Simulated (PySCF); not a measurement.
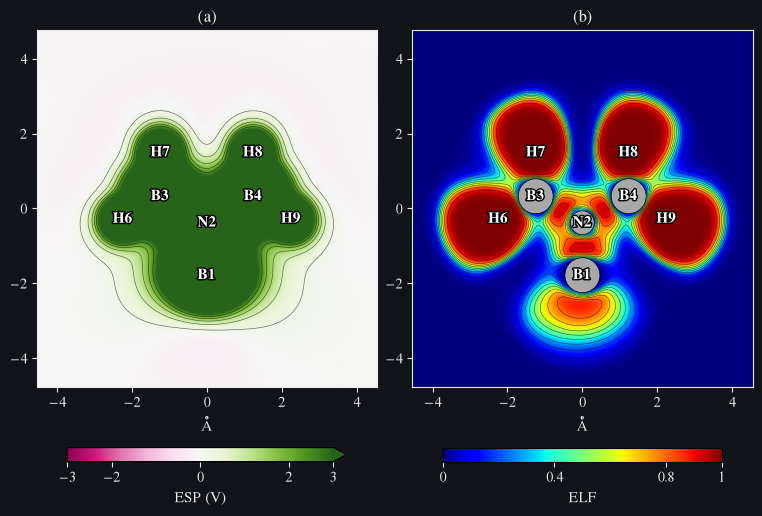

Figure 1: B3H5N (doublet). (a) electrostatic potential; (b) ELF on the plane of atoms N2, B3 and H7. Grey discs cover the atomic cores in the ELF map.

Geometry: GFN2-xTB.

Method: UKS B3LYP, pcH-1 on B H N, non-relativistic, mean-field spin-orbit, GIAO (PySCF 2.14.0, density-fitted response routines).

```xyz
9

B    -1.2803   -0.8377   -0.5058
N    -0.1482   -0.0947   -0.1362
B     1.1289   -0.7386   -0.0575
B    -0.2720    1.3099    0.1154
H    -2.0450   -1.3785    0.1828
H     1.2193   -1.8723   -0.3470
H     2.0592   -0.1267    0.2965
H     0.6718    1.9205    0.4330
H    -1.3202    1.8240   -0.0062
```

**Interpret the plot.**

- The section cuts through B, N and H sites.
- B–N (1.40 Å): the ELF peaks at about 0.95 between the atoms (a short, strongly polar bond).
- B–H (1.17 Å): the ELF climbs to about 1 towards the hydrogen, as it does in any bond to H (a covalent bond by its length).
- The potential has no marked negative region in this plane.

The PySCF run behind this (9 atoms in its input) took 8.8 s of wall time on one thread of Arm Neoverse V2, with a peak memory of 0.52 GiB. The host was shared with other jobs, which can slow a run.
